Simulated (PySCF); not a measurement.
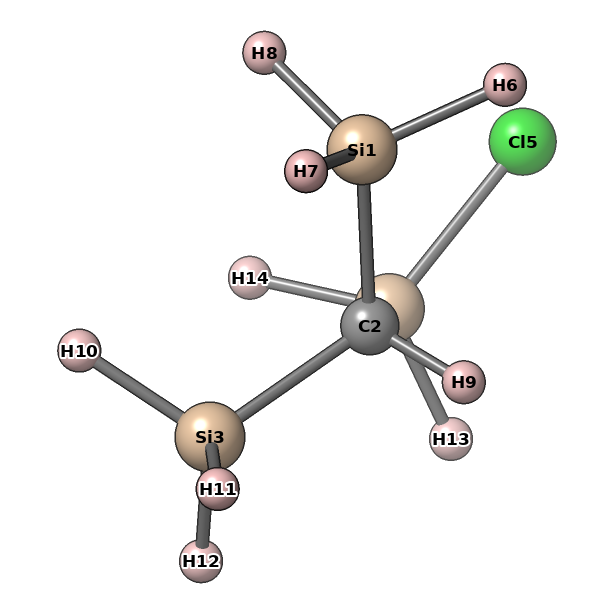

Si4 lies behind C2. The molecule seen nearly along the C2–Si4 bond, C2 in front. Atoms fade into the background with distance from the viewer. Computed geometry: PBE0-D3(BJ)/def2-SVP optimisation. No frequency run is at hand to confirm it as a minimum.

Question: What is the torsion angle Si1–C2–Si4–Cl5? The sign is positive where the front bond must turn clockwise to cover the back bond.

Answer: 38°, synclinal (gauche).

Run time: the PBE0-D3(BJ)/def2-SVP geometry optimisation behind this (14 atoms in its input) took 2.9 min of wall time on one thread of Arm Neoverse V1, with a peak memory of 0.52 GiB. The host was shared with other jobs.
